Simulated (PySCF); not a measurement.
## Electronic structure of C$_{3}$H$_{8}$OSi (SMILES C=CC[SiH2]O) in real space

```yaml
atoms:
  - { symbol: C, position_ang: [-1.4127, 1.3810, -0.1668] }
  - { symbol: C, position_ang: [-1.1792, 0.0860, -0.3042] }
  - { symbol: C, position_ang: [-0.3656, -0.7311, 0.6324] }
  - { symbol: Si, position_ang: [1.4180, -0.9105, -0.0443] }
  - { symbol: O, position_ang: [2.0748, 0.5635, -0.2327] }
  - { symbol: H, position_ang: [-1.9847, 1.9405, -0.8875] }
  - { symbol: H, position_ang: [-1.0573, 1.9316, 0.6902] }
  - { symbol: H, position_ang: [-1.5535, -0.4369, -1.1754] }
  - { symbol: H, position_ang: [-0.3286, -0.2509, 1.6110] }
  - { symbol: H, position_ang: [-0.8150, -1.7142, 0.7589] }
  - { symbol: H, position_ang: [1.3706, -1.6118, -1.3295] }
  - { symbol: H, position_ang: [2.2906, -1.5545, 0.9271] }
  - { symbol: H, position_ang: [1.5382, 1.3077, -0.4970] }
```

Geometry: GFN2-xTB.

Computed with CAM-B3LYP/def2-SVPD, SCF density, gas phase (PySCF 2.14.0).

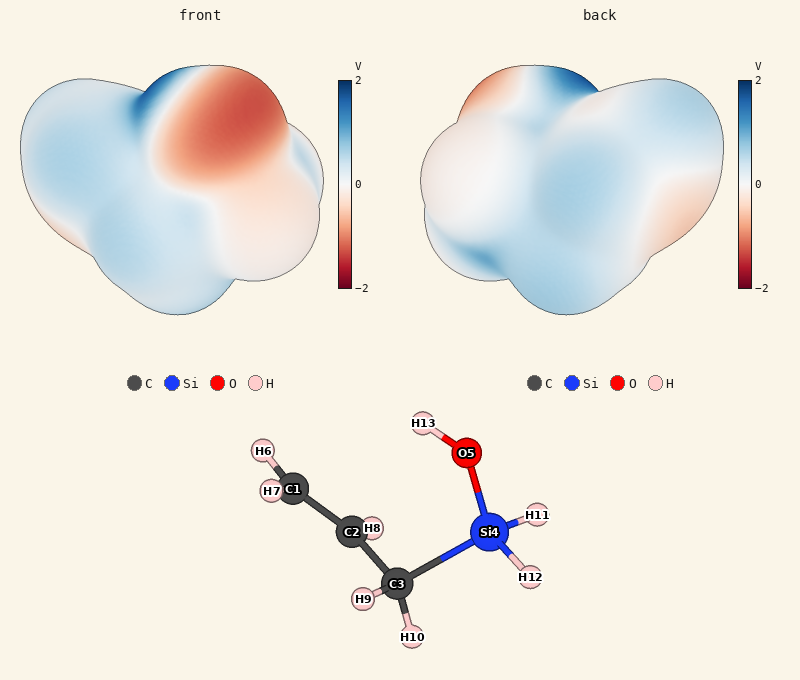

Figure 1. The molecular electrostatic potential painted on the density surface at 0.001 e/bohr³, seen from the front and from behind; the colour scale runs from red (negative) to blue (positive). The bare structure is drawn below in the same view.

> Describe the electrostatic potential map.

The most negative region (about −1.3 V) lies over O5, the most positive (about +1.6 V) over H13. O5 is a likely acceptor of a hydrogen bond.

> How polar is the molecule by this calculation?

Its dipole moment is 1.48 D.

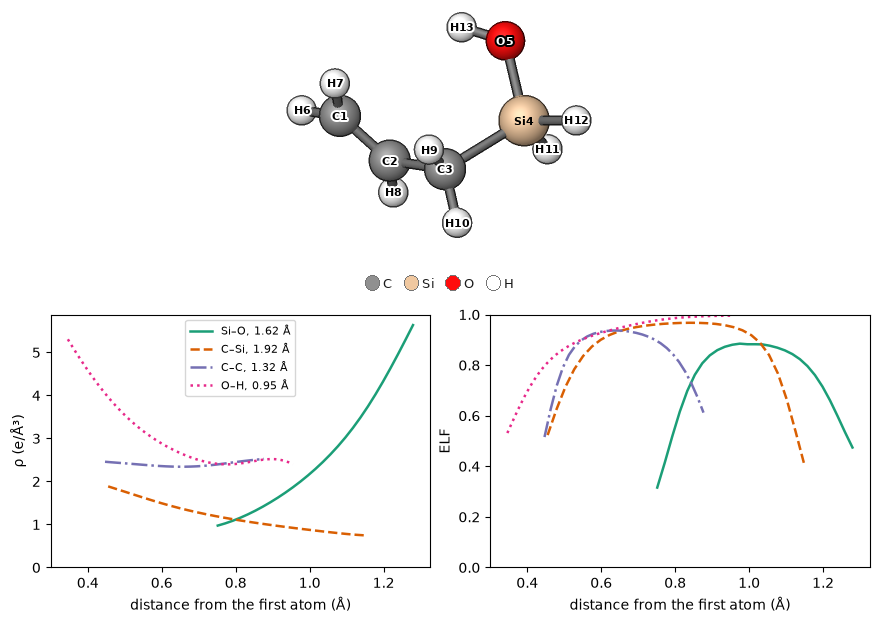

Figure 2. Total electron density and ELF along straight lines between neighbouring atoms. The curves leave out the atomic cores. The structure is drawn too.

> What can be read from the curves?

Si–O (1.62 Å): the density is about 1.2 e/Å³ at the midpoint; the ELF peaks at about 0.90 between the atoms, as expected for a polar covalent bond.
C–Si (1.92 Å): ρ is about 0.92 e/Å³ halfway; the ELF peaks at about 0.95 between the atoms, as expected for localised, covalent bonding.
C–C (1.32 Å): the density is about 2.3 e/Å³ at the midpoint; the ELF peaks at about 0.95 between the atoms (a multiple bond).
O–H (0.95 Å): ρ is about 3.7 e/Å³ halfway; the ELF climbs to about 1 towards the hydrogen, as it does in any bond to H: an ordinary covalent bond to hydrogen.

Run time: the TDDFT CAM-B3LYP/def2-SVPD run behind this (13 atoms in its input) took 76 s (wall time) on one thread of Intel Xeon at 2.5 GHz, with a peak memory of 0.74 GiB. The host was shared with other jobs, which can slow a run.
